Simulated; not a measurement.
Single-point calculation of SnGeC (part 1 of 2)

SnGeC (slab, 3 atoms in the cell), computed with DFT PBE+D3(BJ), scalar-relativistic, plane waves, PAW, PAW set soft_1, spin-polarised.

Figures and captions count atoms from 1; the log counts them from 0 in places.

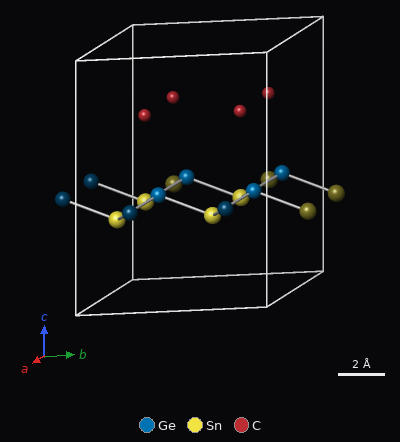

Fig. 1: The structure (ball-and-stick view of the 2 × 2 repeat of the cell, with the vacuum cut short, seen slightly off an axis; neighbours outside the cell are drawn fainter). An atom can appear more than once, as a periodic image.

**Input**
```yaml
crystal:
  lattice:
    - [4.3384064002, 0.0, 0.0]
    - [-2.1692032001, 3.7571701546, 0.0]
    - [0.0, 0.0, 17.7770937328]
  atoms:
    - { symbol: Ge, position: [0.3333333333, 0.6666666667, 0.2687218622] }
    - { symbol: Sn, position: [0.6666666667, 0.3333333333, 0.2250086578] }
    - { symbol: C, position: [0.4444444444, 0.5555555556, 0.4774173923], spin: 2.0 }
basis:
  ecutwfc: 420
kpoints:
  mp_grid: { grid: [6, 6, 1] }
hamiltonian:
  xc: pbe
  pseudopotentials: { kind: paw, paw: { folder: soft_1 } }
  dispersion: d3bj
scf:
  occupations: { method: gaussian, width: 0.05 }
output:
  forces: true
  eigenvalues: true
  populations: true
  write_density: true
  write_potential: true
  elf: true
  volumetric_format: npy
magnetization:
  spin_polarized: true
efield:
  axis: 3
  dipole_correction: true
  ramp_width: 0.04
```

Machine: 1 thread of Arm Neoverse V1, 24 GiB of memory available, shared host.

Launched with:
```bash
dft run input.yaml --threads 1 --pin off --max-ram 3072MiB --backend cpu --events-out ev --progress --plain --runs-dir out
```

**Log**
```
Engine: dft, aarch64-unknown-linux-gnu
Pseudopotentials: kind: paw
Pseudopotential: Ge, paw, valence charge 14, recommended cutoff 420 eV (normal), [file]
Pseudopotential: Sn, paw, valence charge 14, recommended cutoff 420 eV (normal), [file]
Pseudopotential: C, paw, valence charge 4, recommended cutoff 420 eV (normal), [file]
Functional definition: PBE
  parameter kappa = 0.804
  parameter beta = 0.06672455060314922
  exchange = pbe_x(kappa = kappa, mu = beta*pi^2/3)
  correlation = pbe_c(beta = beta)
Crystal: 3 atoms, lattice volume = 289.769 Å³
Basis set: ecut = 420 eV, 5681 PW (Γ), exchange–correlation on 60×60×240 points (8 copies of the dense FFT grid, shifted against one another)
Bands: 21, of which v1, the nominal top of the filled ones, is band 16 counted from 1 (15 counted from 0)
Symmetry: 2 space group operations
k-points: 13 of 36 (time reversal used)
Non-local potential: Ge, projectors of the file, l = 0: 2, l = 1: 2, l = 2: 3, l = 3: 1
Non-local potential: Sn, projectors of the file, l = 0: 2, l = 1: 2, l = 2: 2, l = 3: 1
Non-local potential: C, projectors of the file, l = 0: 2, l = 1: 2, l = 2: 1
PAW form: soft (Blöchl's): semilocal exchange-correlation on the pseudo side does not see the compensation charge
PAW one-centre angular grid: Ge, 590 points (default); XC on 64 Gauss nodes
PAW one-centre angular grid: Sn, 590 points (default); XC on 64 Gauss nodes
PAW one-centre angular grid: C, 110 points (default); XC on 64 Gauss nodes
Starting moments: Σ|m| = 2 μB on 1 of 3 sites
Initial wavefunctions: pseudopotential atomic-orbital guess
Functional: x = pbe(κ = 0.804, μ = 0.2195149727645171), c = pbe(β = 0.06672455060314922)
SCF iter   1: F=—  HF=-10562.228154 eV  |F-HF|=—  |Δ(HF+E_count)|=         —  Δρ=1.29e-2 (↑1.29e-2 ↓5.68e-3)  dr2=3.76e0  dr2_m=8.22e-2  M=2.268 μB ∫|m|=2.648 μB  β_m=1.00  ethr=3.10e-3  p=0.000 e·Å  D=8.95e-7 V/Å  ΔV_dip=-0.00 eV  dr2_dipole=1.57e0  V_vac-E_F(+/−)=6.21/6.21 eV  ⟨swp⟩=7.0  Hψ=2924  notcnv=0
efield: sawtooth ramp at fractional position 0.8312 (placed from the atoms, in the widest stretch of the axis that holds none; the zero of the levels goes with the place), width 0.0400; the density the first Hamiltonian is built on has a dipole p = 0.000 e·Å; the dipole correction subtracts the counter field D = 8.95e-7 V/Å, which shifts the + side's vacuum level by -0.00 eV against the − side's; the planar-averaged density in the ramp window peaks in size at 1.3e-6 e/Å³
preconditioner: auto → LDOS  [metal: Δε(μ)=0.063 eV  Ē_g=6.701 eV  σ=0.050 eV  W_gap=0.47  n_scr=40 (ndim 8)  ℏωp=7.6 eV  f_vac=0.584  D(μ)=6.27/eV (n_scr^D=40)]
spin=Collinear: LDOS preconditioning applied to the charge; magnetization (m = ρ↑ − ρ↓) channel mixes plain (no charge-response kernel on spin).
SCF iter   2: F=—  HF=-10562.134318 eV  |F-HF|=—  |Δ(HF+E_count)|=   9.38e-2  Δρ=9.63e-3 (↑9.63e-3 ↓4.76e-3)  dr2=3.08e0  dr2_m=2.54e-2  M=2.222 μB ∫|m|=2.659 μB  β_m=1.00  ethr=3.10e-3  p=-0.034 e·Å  D=-2.13e-2 V/Å  ΔV_dip=0.38 eV  dr2_dipole=1.30e0  V_vac-E_F(+/−)=6.28/5.90 eV  ⟨swp⟩=1.6  Hψ=817  notcnv=0  defer=1  κ⁻¹=1.0e0(r=1)
SCF iter   3: F=—  HF=-10561.981644 eV  |F-HF|=—  |Δ(HF+E_count)|=   1.53e-1  Δρ=9.04e-3 (↑9.04e-3 ↓4.94e-3)  dr2=6.39e-1  dr2_m=5.20e-2  M=1.889 μB ∫|m|=2.001 μB  β_m=0.30  ethr=3.10e-3  p=-0.228 e·Å  D=-1.42e-1 V/Å  ΔV_dip=2.53 eV  dr2_dipole=1.89e-1  V_vac-E_F(+/−)=6.27/3.73 eV  ⟨swp⟩=3.8  Hψ=904  notcnv=0  defer=1  κ⁻¹=2.8e-3(r=2)
SCF iter   4: F=—  HF=-10561.933498 eV  |F-HF|=—  |Δ(HF+E_count)|=   4.81e-2  Δρ=1.50e-3 (↑1.38e-3 ↓1.50e-3)  dr2=1.99e-2  dr2_m=3.96e-3  M=2.093 μB ∫|m|=2.131 μB  β_m=0.30  ethr=2.00e-3  p=-0.146 e·Å  D=-9.15e-2 V/Å  ΔV_dip=1.63 eV  dr2_dipole=7.32e-3  V_vac-E_F(+/−)=6.23/4.60 eV  ⟨swp⟩=2.7  Hψ=889  notcnv=0  defer=13  κ⁻¹=5.9e-4(r=3)
SCF iter   5: F=—  HF=-10561.943194 eV  |F-HF|=—  |Δ(HF+E_count)|=   9.70e-3  Δρ=1.87e-3 (↑1.87e-3 ↓1.10e-3)  dr2=7.27e-3  dr2_m=4.90e-3  M=2.067 μB ∫|m|=2.104 μB  β_m=0.30  ethr=6.21e-5  p=-0.161 e·Å  D=-1.01e-1 V/Å  ΔV_dip=1.79 eV  dr2_dipole=3.56e-4  V_vac-E_F(+/−)=6.22/4.43 eV  ⟨swp⟩=2.2  Hψ=767  notcnv=0  defer=13  κ⁻¹=1.1e-4(r=4)
SCF iter   6: F=—  HF=-10561.950717 eV  |F-HF|=—  |Δ(HF+E_count)|=   7.52e-3  Δρ=1.53e-3 (↑1.53e-3 ↓8.20e-4)  dr2=3.76e-3  dr2_m=3.27e-3  M=2.086 μB ∫|m|=2.108 μB  β_m=1.00  ethr=2.27e-5  p=-0.163 e·Å  D=-1.02e-1 V/Å  ΔV_dip=1.81 eV  dr2_dipole=2.21e-4  V_vac-E_F(+/−)=6.22/4.40 eV  ⟨swp⟩=1.9  Hψ=649  notcnv=0  defer=13  κ⁻¹=3.7e-5(r=5)
SCF iter   7: F=—  HF=-10561.959558 eV  |F-HF|=—  |Δ(HF+E_count)|=   8.84e-3  Δρ=1.60e-3 (↑1.60e-3 ↓1.92e-4)  dr2=6.93e-3  dr2_m=1.88e-3  M=2.107 μB ∫|m|=2.111 μB  β_m=0.30  ethr=1.17e-5  p=-0.164 e·Å  D=-1.02e-1 V/Å  ΔV_dip=1.82 eV  dr2_dipole=8.67e-4  V_vac-E_F(+/−)=6.21/4.39 eV  ⟨swp⟩=2.0  Hψ=788  notcnv=0  defer=13  κ⁻¹=1.6e-5(r=6)
SCF iter   8: F=—  HF=-10561.962934 eV  |F-HF|=—  |Δ(HF+E_count)|=   3.38e-3  Δρ=2.71e-3 (↑2.71e-3 ↓3.87e-4)  dr2=2.74e-2  dr2_m=3.76e-3  M=2.095 μB ∫|m|=2.100 μB  β_m=1.20  ethr=1.17e-5  p=-0.165 e·Å  D=-1.03e-1 V/Å  ΔV_dip=1.84 eV  dr2_dipole=4.66e-3  V_vac-E_F(+/−)=6.19/4.35 eV  ⟨swp⟩=1.5  Hψ=632  notcnv=0  defer=13
Mixer restart at iter 8: flushing history
spin-set hold released at iteration 8 (site moments contracting): the magnetisation degrees of freedom join the quasi-Newton model from the next iteration; the mixer history was flushed
SCF iter   9: F=—  HF=-10561.962888 eV  |F-HF|=—  |Δ(HF+E_count)|=   4.65e-5  Δρ=1.67e-3 (↑1.67e-3 ↓1.20e-3)  dr2=3.60e-2  dr2_m=2.10e-4  M=2.077 μB ∫|m|=2.091 μB  β_m=0.46  ethr=1.17e-5  p=-0.165 e·Å  D=-1.03e-1 V/Å  ΔV_dip=1.83 eV  dr2_dipole=8.17e-3  V_vac-E_F(+/−)=6.15/4.32 eV  ⟨swp⟩=2.0  Hψ=735  notcnv=0  defer=13
density mixer auto → msr1: a metal under ldos (density of states about μ 1.29 of a free-electron gas's, 40 screened modes)
SCF iter  10: F=—  HF=-10561.961989 eV  |F-HF|=—  |Δ(HF+E_count)|=   8.99e-4  Δρ=1.08e-3 (↑1.08e-3 ↓7.97e-4)  dr2=2.14e-2  dr2_m=6.63e-5  M=2.088 μB ∫|m|=2.098 μB  β_m=0.73  ethr=1.17e-5  p=-0.164 e·Å  D=-1.02e-1 V/Å  ΔV_dip=1.82 eV  dr2_dipole=4.77e-3  V_vac-E_F(+/−)=6.16/4.35 eV  ⟨swp⟩=2.0  Hψ=633  notcnv=0  defer=13
SCF iter  11: F=—  HF=-10561.960837 eV  |F-HF|=—  |Δ(HF+E_count)|=   1.15e-3  Δρ=3.51e-4 (↑2.22e-4 ↓3.51e-4)  dr2=2.34e-3  dr2_m=3.05e-5  M=2.111 μB ∫|m|=2.114 μB  β_m=0.83  ethr=1.17e-5  p=-0.165 e·Å  D=-1.03e-1 V/Å  ΔV_dip=1.83 eV  dr2_dipole=6.46e-4  V_vac-E_F(+/−)=6.22/4.38 eV  ⟨swp⟩=2.0  Hψ=771  notcnv=0  defer=13
SCF iter  12: F=—  HF=-10561.960856 eV  |F-HF|=—  |Δ(HF+E_count)|=   1.92e-5  Δρ=2.61e-4 (↑2.61e-4 ↓1.44e-4)  dr2=5.34e-4  dr2_m=6.92e-5  M=2.112 μB ∫|m|=2.114 μB  β_m=0.78  ethr=7.32e-6  p=-0.164 e·Å  D=-1.03e-1 V/Å  ΔV_dip=1.82 eV  dr2_dipole=5.79e-5  V_vac-E_F(+/−)=6.24/4.41 eV  ⟨swp⟩=1.9  Hψ=637  notcnv=0  defer=13
SCF iter  13: F=—  HF=-10561.960872 eV  |F-HF|=—  |Δ(HF+E_count)|=   1.55e-5  Δρ=2.45e-4 (↑2.45e-4 ↓3.95e-5)  dr2=1.36e-4  dr2_m=4.29e-5  M=2.114 μB ∫|m|=2.116 μB  β_m=0.80  ethr=1.67e-6  p=-0.165 e·Å  D=-1.03e-1 V/Å  ΔV_dip=1.83 eV  dr2_dipole=3.43e-5  V_vac-E_F(+/−)=6.24/4.41 eV  ⟨swp⟩=2.7  Hψ=855  notcnv=0  defer=13
SCF iter  14: F=—  HF=-10561.960901 eV  |F-HF|=—  |Δ(HF+E_count)|=   2.99e-5  Δρ=2.61e-5 (↑2.61e-5 ↓1.67e-5)  dr2=6.97e-6  dr2_m=7.53e-7  M=2.116 μB ∫|m|=2.118 μB  β_m=0.84  ethr=4.25e-7  p=-0.164 e·Å  D=-1.02e-1 V/Å  ΔV_dip=1.82 eV  dr2_dipole=8.04e-7  V_vac-E_F(+/−)=6.24/4.42 eV  ⟨swp⟩=2.1  Hψ=669  notcnv=0  defer=13
SCF iter  15: F=—  HF=-10561.960939 eV  |F-HF|=—  |Δ(HF+E_count)|=   3.78e-5  Δρ=2.40e-5 (↑2.40e-5 ↓7.85e-6)  dr2=1.80e-6  dr2_m=4.08e-7  M=2.116 μB ∫|m|=2.118 μB  β_m=0.73  ethr=2.18e-8  p=-0.164 e·Å  D=-1.02e-1 V/Å  ΔV_dip=1.82 eV  dr2_dipole=7.39e-8  V_vac-E_F(+/−)=6.24/4.42 eV  ⟨swp⟩=2.0  Hψ=949  notcnv=0  defer=13
SCF iter  16: F=—  HF=-10561.960939 eV  |F-HF|=—  |Δ(HF+E_count)|=   1.25e-7  Δρ=8.30e-6 (↑8.30e-6 ↓3.10e-6)  dr2=2.72e-7  dr2_m=4.88e-8  M=2.116 μB ∫|m|=2.117 μB  β_m=0.80  ethr=5.62e-9  p=-0.164 e·Å  D=-1.02e-1 V/Å  ΔV_dip=1.82 eV  dr2_dipole=1.66e-8  V_vac-E_F(+/−)=6.24/4.42 eV  ⟨swp⟩=2.0  Hψ=919  notcnv=0  defer=13
SCF iter  17: F=—  HF=-10561.960939 eV  |F-HF|=—  |Δ(HF+E_count)|=   1.32e-7  Δρ=3.65e-6 (↑3.65e-6 ↓1.18e-6)  dr2=6.06e-8  dr2_m=9.60e-9  M=2.116 μB ∫|m|=2.117 μB  β_m=0.84  ethr=3.13e-10  p=-0.164 e·Å  D=-1.02e-1 V/Å  ΔV_dip=1.82 eV  dr2_dipole=9.36e-9  V_vac-E_F(+/−)=6.24/4.42 eV  ⟨swp⟩=14.0  Hψ=4219  notcnv=0
SCF iter  18: F=—  HF=-10561.960939 eV  |F-HF|=—  |Δ(HF+E_count)|=   1.71e-8  Δρ=2.56e-6 (↑2.56e-6 ↓7.20e-7)  dr2=2.72e-8  dr2_m=4.75e-9  M=2.116 μB ∫|m|=2.117 μB  β_m=0.91  ethr=1.89e-10  p=-0.164 e·Å  D=-1.02e-1 V/Å  ΔV_dip=1.82 eV  dr2_dipole=2.88e-9  V_vac-E_F(+/−)=6.24/4.42 eV  ⟨swp⟩=9.1  Hψ=3395  notcnv=0
SCF iter  19: F=-10561.960939 eV  HF=-10561.960939 eV  |F-HF|=6.48e-10  |Δ(HF+E_count)|=   6.61e-9  Δρ=1.47e-6 (↑1.47e-6 ↓3.73e-7)  dr2=6.42e-9  dr2_m=1.53e-9  M=2.116 μB ∫|m|=2.117 μB  ethr=8.49e-11  p=-0.164 e·Å  D=-1.02e-1 V/Å  ΔV_dip=1.82 eV  dr2_dipole=2.33e-10  V_vac-E_F(+/−)=6.24/4.42 eV  ⟨swp⟩=8.4  Hψ=3147  notcnv=0
SCF 1 converged in 19 iterations: F = -10561.960939 eV  dr2 = 6.42e-9
  greatest PAW one-centre occupation: 0.998 electrons in one spin orbital (limit 2), on the Ge atom at site 0 (counted from 0), in its partial waves of l = 2
```

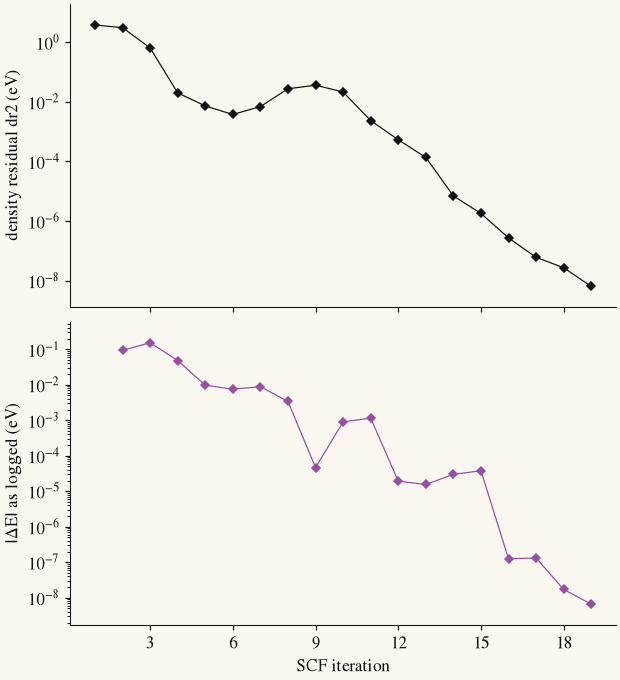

Fig. 2: Convergence of the self-consistent field: density residual dr2 and size of the energy change against the SCF iteration. The residual comes down, with one marked jump up, by a factor of about 4, at step 8.

The PBE+D3(BJ) single point behind this (3 atoms in its input) took 34 s (wall time) on one thread of Arm Neoverse V1. The machine was shared with other jobs. The program was a development build.
